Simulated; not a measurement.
# CH4FInSe (SMILES C[Se][InH][F]): what the fields show

```xyz
8

C    -0.5248    1.2953   -0.4531
Se   -0.5563    0.5286    1.3582
In    0.5844   -1.5943    0.8349
F     0.9903   -1.5502   -1.0888
H    -1.5543    1.4712   -0.7565
H     0.0210    2.2347   -0.4059
H    -0.0390    0.6100   -1.1439
H     1.0787   -2.9954    1.6550
```

Geometry: PBE0-D4/def2-TZVP; core potentials replace the inner electrons of In.

These are results of RKS PBE0-D4/def2-TZVPP, not measurements.

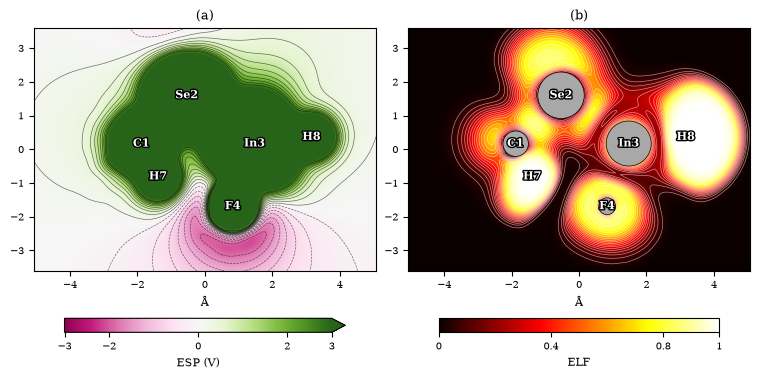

Figure 1. (a) molecular electrostatic potential; (b) ELF on the plane of atoms C1, Se2 and In3. Grey discs cover the atomic cores in the ELF map.

Q: Read the bonding off the picture.

A:
- The section cuts through C, Se, In, F and H sites.
- In–F (1.97 Å): the ELF peaks at about 0.85 in the valence shell of F, 0.5 Å from its nucleus, and drops to about 0.15 between the two atoms.
- C–Se (1.97 Å): the ELF peaks at about 0.90 between the atoms, as expected for a covalent bond.
- In–Se (2.47 Å): the ELF peaks at about 0.75 in the valence shell of Se, 1.0 Å from its nucleus, and drops to about 0.20 between the two atoms.
- C–H (1.09 Å): the ELF climbs to about 1 towards the hydrogen, as it does in any bond to H (a covalent bond by its length).
- In–H (1.70 Å): the ELF climbs to about 1 towards the hydrogen.
- The ELF also peaks beside F4 and Se2, away from the bonds: lone-pair regions.
- In this plane, outside the dense part of the molecule, the potential is most negative (−2.1 V) near F4.

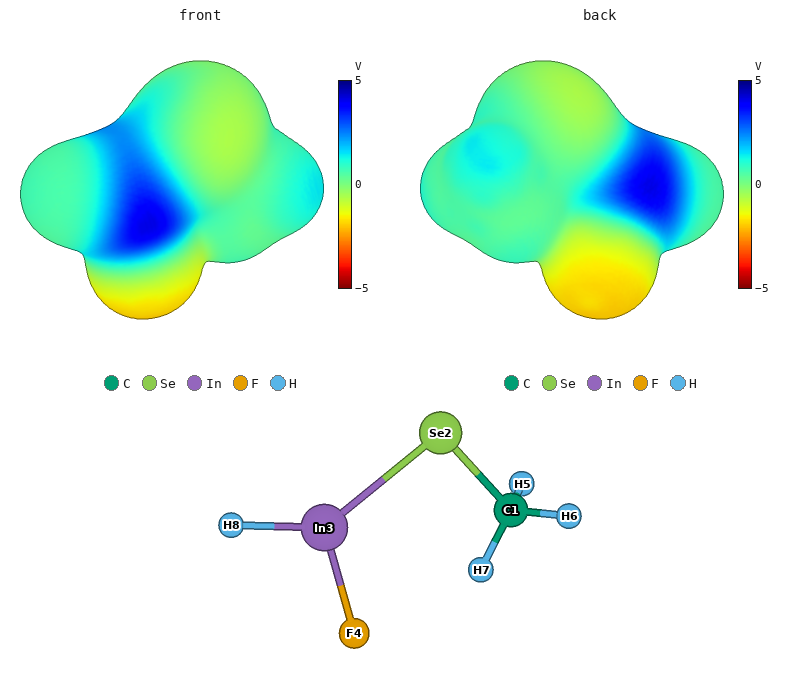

Figure 2. The electrostatic potential painted on the density surface at 0.004 e/bohr³, seen from the front and from behind; red is negative and blue positive. The bare structure is drawn below in the same view.

Q: Which sites attract a positive test charge, and which a negative one?

A: A positive charge is drawn to the negative regions and a negative charge to the positive ones. The most negative region (about −1.9 V, or −44 kcal/mol for a unit charge) lies over F4, the most positive (about +4.0 V, or +92 kcal/mol for a unit charge) over In3.

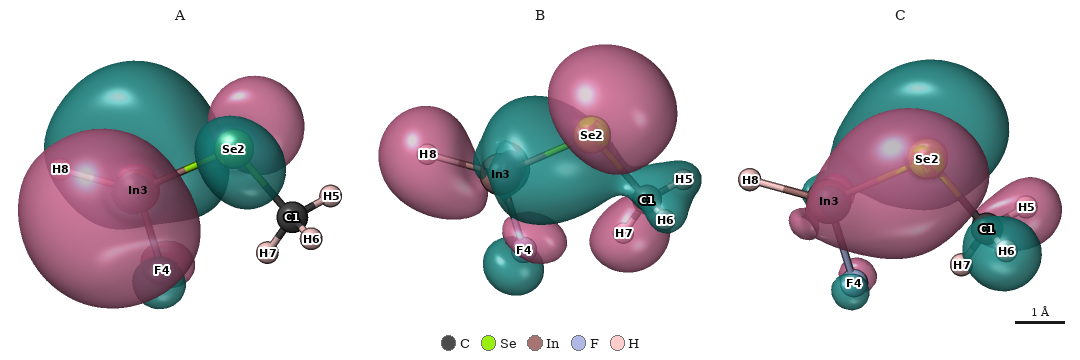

Figure 3. Three frontier orbitals at ±0.06 Å⁻³ᐟ² (teal and pink are the two phases), in no order.

Q: Which picture is the HOMO−1, the HOMO and the LUMO?

A: B is the HOMO−1 (−8.11 eV). It lies mainly on Se2 (about 60 %), In3 (about 20 %) and H8 (about 10 %). C is the HOMO (−6.97 eV). By Hirshfeld shares it lies mainly on Se2 (about 80 %) and In3 (about 10 %); largely a lone pair of Se2. A is the LUMO (−1.44 eV). By Hirshfeld shares it lies mainly on In3 (about 80 %) and Se2 (about 10 %).

Q: What is the HOMO–LUMO gap?

A: 5.53 eV between the orbital energies.

The PBE0-D4/def2-TZVPP single point behind this (8 atoms in its input) took 3 s of wall time on 4 threads of Arm Neoverse V1. The command was `dft run in.yaml --threads 4 --pin off --events-out ev --progress --plain --max-ram 10444MiB`. The host was shared, so the time is rough. The program was a development build.
